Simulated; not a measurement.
# NaF, 2 atoms: phonons on a GPU

The task is the phonons of NaF in a cell of 2 atoms at the typed geometry. How long does it take, and what comes out?

Computed with a development build (DFT, PBE, PAW, task phonons, unless a step's input says otherwise).

**1. The structure to begin with**

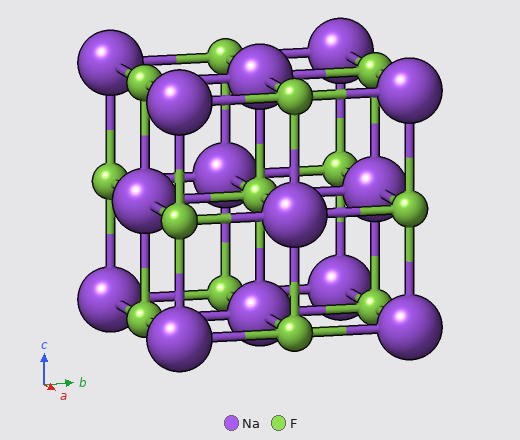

The starting structure, seen slightly off an axis (sodium purple, fluorine green). Atoms on the faces are drawn again on the opposite ones. The cell drawn here is the conventional one.

As a file:

```cif
data_structure
_symmetry_space_group_name_H-M 'P 1'
_symmetry_Int_Tables_number 1
_cell_length_a 3.3234
_cell_length_b 3.3234
_cell_length_c 3.3234
_cell_angle_alpha 60.000
_cell_angle_beta 60.000
_cell_angle_gamma 60.000
_cell_volume 25.96
loop_
_atom_site_label
_atom_site_type_symbol
_atom_site_fract_x
_atom_site_fract_y
_atom_site_fract_z
_atom_site_occupancy
Na1 Na 0.00000 0.00000 0.00000 1
F1 F 0.50000 0.50000 0.50000 1
```

**2. The calculation**

File input.yaml:

```yaml
crystal:
  lattice:
    - [0, 2.35, 2.35]
    - [2.35, 0, 2.35]
    - [2.35, 2.35, 0]
  atoms:
    - { symbol: Na, position: [0, 0, 0] }
    - { symbol: F, position: [0.5, 0.5, 0.5] }
kpoints:
  mp_grid: { grid: [6, 6, 6], shift: [0, 0, 0] }
hamiltonian:
  xc: pbe
  dispersion: none
  pseudopotentials: { kind: paw }
magnetization:
  spin_polarized: false
scf:
  occupations: { method: fixed }
phonons:
  method: dfpt
  qpoints: [[0.001, 0, 0]]
```

Run with:

```sh
dft run input.yaml --threads 16 --backend cuda --devices 1 --events-out ev
```

The file ev holds the program's event stream: a line an event, wall_s in seconds from launch. Shown abridged and rounded, without the events on hardware, phases and memory, routine notices, empty fields, tables of k points and occupations, and bookkeeping fields. The stream was stored slimmed: long arrays are kept only as their count, sum of squares and largest size, and of events that repeat many times not all were kept.

ev, shortened:

```text
{"event":"step_started","wall_s":0.001,"data":{"kind":"phonons"}}
{"event":"scf_started","wall_s":0.191,"data":{"index":0,"role":"production"}}
{"event":"scf_iter","wall_s":0.276,"data":{"iter":1,"output_side_evaluated":false,"harris_foulkes_ev":-2300.049694,"e_count_term_ev":0.0,"delta":0.201633,"dr2_ev":7.563029,"dr2_onsite_ev":0.331516,"dr2_onsite_gated":true,"ethr_ev":0.0031,"mixer_reset":false}}
[...]
{"event":"nscf","wall_s":0.653,"data":{"n_k":16,"n_bands":12,"n_guard_bands":0,"n_alloc":1,"k_batch":16}}
{"event":"nscf","wall_s":0.698,"data":{"n_k":32,"n_bands":0,"n_guard_bands":0,"n_alloc":1,"k_batch":32}}
[...]
{"event":"phonons/qpoint","wall_s":0.976,"data":{"list":"qpoints","iq":1,"n_q":1,"q_frac":[0.001,0.0,0.0],"n_pairs":216}}
{"event":"nscf","wall_s":1.001,"data":{"n_k":432,"n_bands":12,"n_guard_bands":0,"n_alloc":14,"k_batch":31}}
{"event":"phonons/perturbation","wall_s":2.880,"data":{"perturbation":1,"n_perturbations":6,"site":0,"alpha":0,"n_pairs":216}}
{"event":"phonons/perturbation","wall_s":2.880,"data":{"perturbation":2,"n_perturbations":6,"site":0,"alpha":1,"n_pairs":216}}
{"event":"phonons/perturbation","wall_s":2.880,"data":{"perturbation":3,"n_perturbations":6,"site":0,"alpha":2,"n_pairs":216}}
{"event":"phonons/perturbation","wall_s":2.881,"data":{"perturbation":4,"n_perturbations":6,"site":1,"alpha":0,"n_pairs":216}}
{"event":"phonons/perturbation","wall_s":2.881,"data":{"perturbation":5,"n_perturbations":6,"site":1,"alpha":1,"n_pairs":216}}
{"event":"phonons/perturbation","wall_s":2.881,"data":{"perturbation":6,"n_perturbations":6,"site":1,"alpha":2,"n_pairs":216}}
[...]
{"event":"finished","wall_s":3.305,"data":{"n_iterations":10,"converged":true,"free_energy_ev":-2297.435393,"memory":{"peak_rss_gib":2.116577}}}
{"event":"device_alloc_peak","wall_s":3.350,"data":{"alloc_peak_gib":[1.257193]}}
{"event":"step_finished","wall_s":3.351,"data":{"kind":"phonons"}}
```

Wall time 3.8 s (1 × NVIDIA GB300 with 16 threads of Arm Neoverse V2 (Grace), shared host); peak host memory 2.1 GiB. GPU memory at its peak: 1.3 GiB.

**3. Read from the stream**

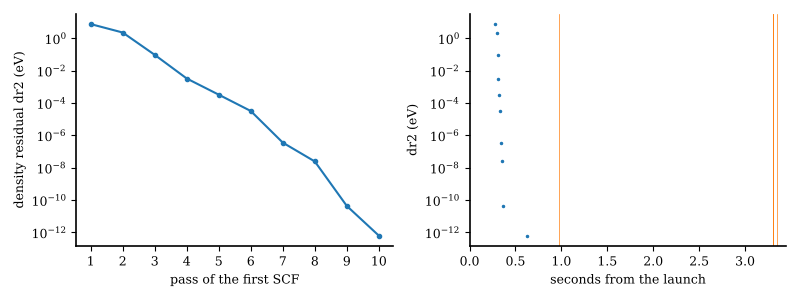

Density residual in the first SCF (left) and of all passes against time (right; orange lines mark finished steps).

Time by stage:

| stage | seconds | share (%) |
| --- | --- | --- |
| start-up | 0.19 | 6 |
| first SCF | 0.43 | 13 |
| all after it | 2.7 | 81 |

The modes, cm⁻¹, imaginary ones as negative numbers:

- q = (0.001, 0.000, 0.000): 2, 2, 3, 224, 224, 387

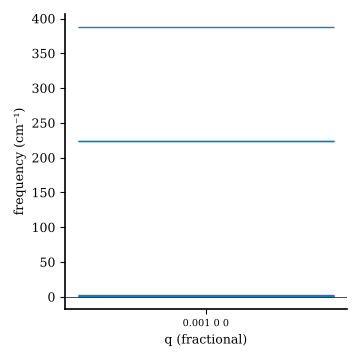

Phonon frequencies at each wave vector; imaginary modes in red.

**4. Results**

```
                                   quantity                                                                             value
             time per pass of the first SCF                                                                           0.043 s
electrons solved for (cell of the last SCF)                                                                                16
                          SCF passes in all                                                                                10
                          highest frequency                                                                          387 cm⁻¹
           imaginary modes (beyond 5i cm⁻¹)                                                                                 0
                                  wall time  3.8 s (1 × NVIDIA GB300 with 16 threads of Arm Neoverse V2 (Grace), shared host)
```

In words: Of the time up to the last event, 81 % went to the work after the first SCF. No mode at the 1 wave vectors listed is imaginary; the highest lies at 387 cm⁻¹.
